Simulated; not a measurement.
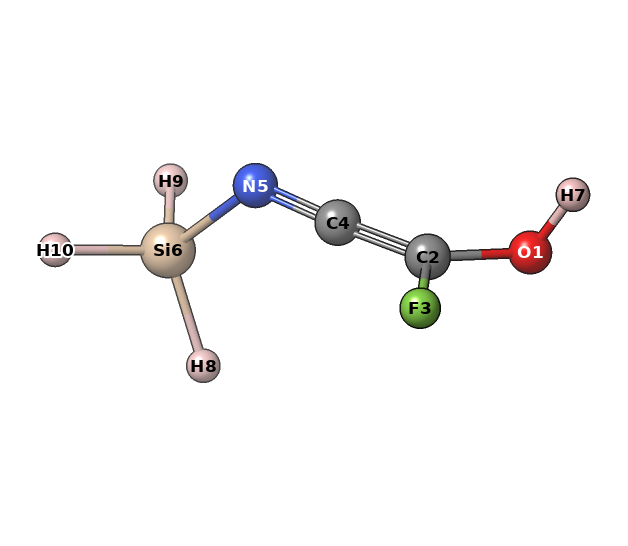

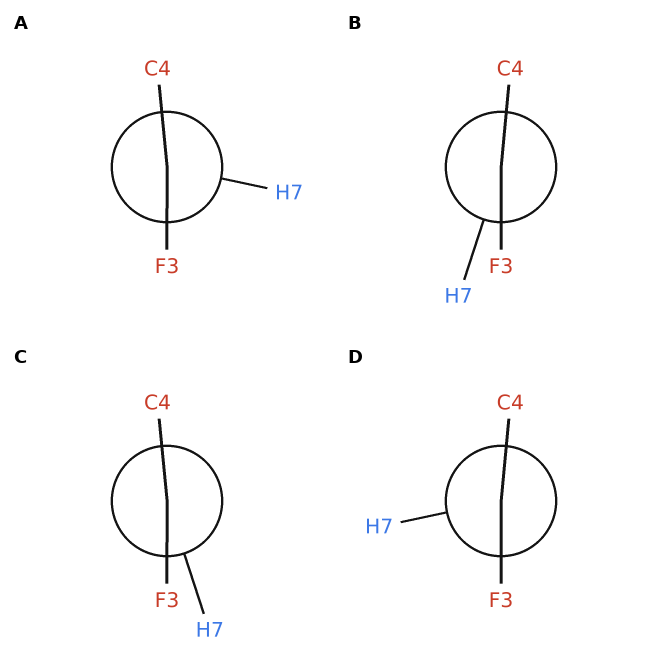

Depth is shown by fading: the farther an atom, the more it takes the colour of the background. Bonds that would overlap in a projection are set slightly apart. The geometry was computed by an optimisation with PBE0-D4/def2-TZVP. No frequency run is at hand to confirm it as a minimum.

Q: Which Newman projection shows the view along C2–O1, with C2 in front?

A: A. The torsion angle F3–C2–O1–H7 is −78°, synclinal (gauche).

The PBE0-D4/def2-TZVP relaxation behind this (10 atoms in its input) took 35 s of wall time on 4 threads of Arm Neoverse V2. The host was shared, so the time is rough. The program was a development build.
